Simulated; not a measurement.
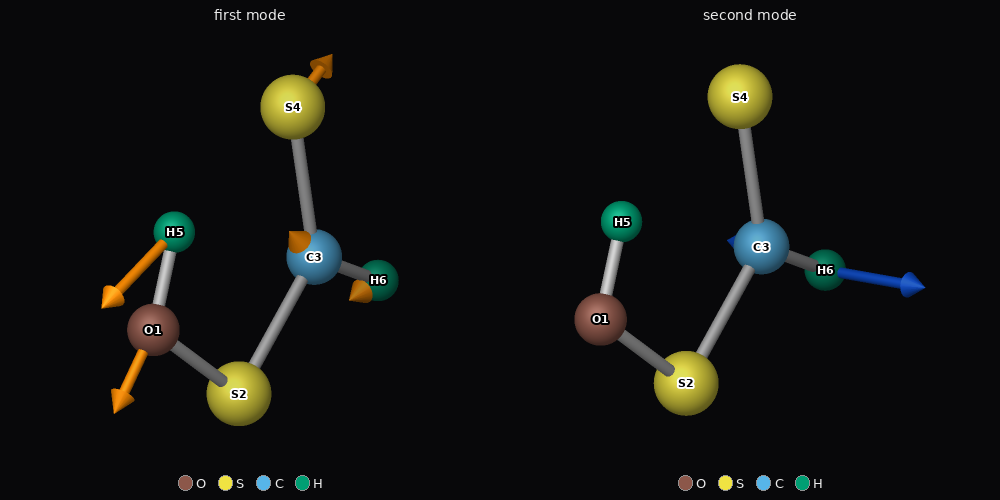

The system is CH2OS2, SMILES OSC=S; the picture shows the reference structure; its two panels give the patterns of the first and the second mode as arrows. Coordinates scanned: (1) normal mode 1 (251 cm⁻¹); (2) normal mode 6 (794 cm⁻¹). Nothing is relaxed (straight displacements along the two mass-weighted modes). Grid: 9 × 9 points; 45 points were computed and 36 follow by symmetry. All energies are given in kJ/mol relative to the relaxed molecule at the same level. All numbers below come from RKS r2SCAN-D4/def2-SVP.

Its coordinates:

```xyz
6

O    -0.6029    1.0371   -1.2334
S     0.7629    0.9972   -0.3349
C     0.4986   -0.3836    0.6309
S    -0.8611   -1.3064    0.5265
H    -1.1311    0.2367   -0.9112
H     1.3335   -0.5810    1.3221
```

Range: normal mode 1 (251 cm⁻¹) from −1.61 to 1.61 amu½·Å; normal mode 6 (794 cm⁻¹) from −0.509 to 0.509 amu½·Å.

**What will the energy surface look like?**

The lowest grid point is at normal mode 1 (251 cm⁻¹) = 0.00 amu½·Å, normal mode 6 (794 cm⁻¹) = 0.000 amu½·Å, 0 kJ/mol from the relaxed molecule at the same level. No other kind of well shows on this grid. The highest grid point, normal mode 1 (251 cm⁻¹) = −1.61 amu½·Å, normal mode 6 (794 cm⁻¹) = −0.509 amu½·Å, lies 105 kJ/mol above the lowest.

```tsv
normal mode 6 (794 cm⁻¹) ↓, normal mode 1 (251 cm⁻¹) →	−1.61	−1.21	−0.80	−0.40	0.00	0.40	0.80	1.21	1.61
0.509	105	70	52	44	42	43	47	53	61
0.382	84	49	31	23	21	23	27	33	40
0.254	71	36	18	10	8	10	14	20	28
0.127	65	30	12	4	2	3	8	14	21
0.000	63	28	10	2	0	2	6	12	19
−0.127	65	30	12	4	2	3	8	14	21
−0.254	71	36	18	10	8	10	14	20	28
−0.382	84	49	31	23	21	23	27	33	40
−0.509	105	70	52	44	42	43	47	53	61
```

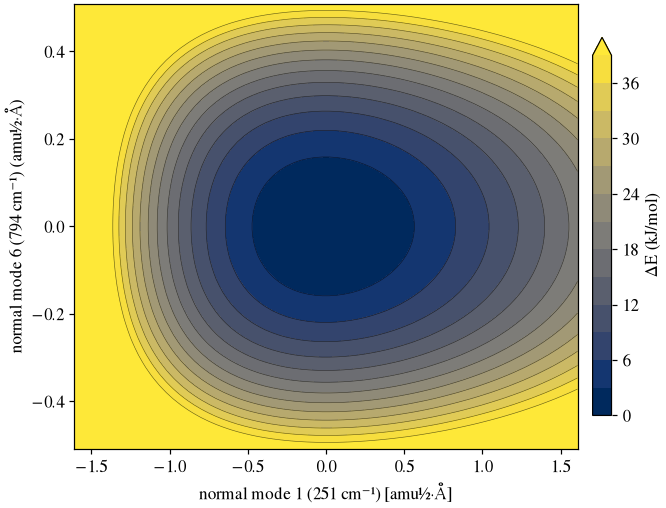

Drawn: filled contours, one colour for all values above the top of the scale. Between grid points the surface is interpolated.

The whole map (45 points run) took 8.5 min on 1 thread of Arm Neoverse V2, on a shared host.
